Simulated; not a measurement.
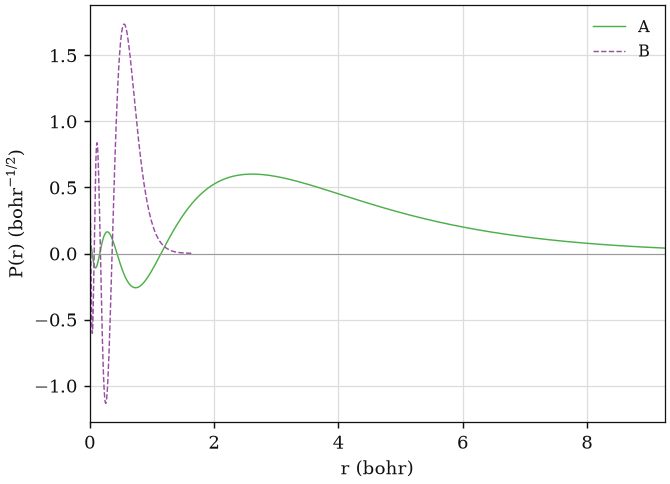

Two nuclei with the same 47 electrons, [Kr] 4d10 5s1, were computed: Ag; Bk⁵⁰⁺. Method: non-relativistic Kohn-Sham, PBEsol, spin-unpolarised, spherical densities, point nucleus; computed with the in-house radial solver.

The plot shows P(r) = r R(r) of the 5s orbital in both runs.

Which curve belongs to which run?

Answer. A is Ag (⟨r⟩ = 3.30 bohr, eigenvalue −4.00 eV); B is Bk⁵⁰⁺ (⟨r⟩ = 0.541 bohr, eigenvalue −1927 eV). The larger nuclear charge pulls the orbital in.

Of two timed runs behind this, the shorter took 0.08 s of wall time and the longer 2.6 s, on one thread of Arm Neoverse V2. The hosts were shared with other jobs.
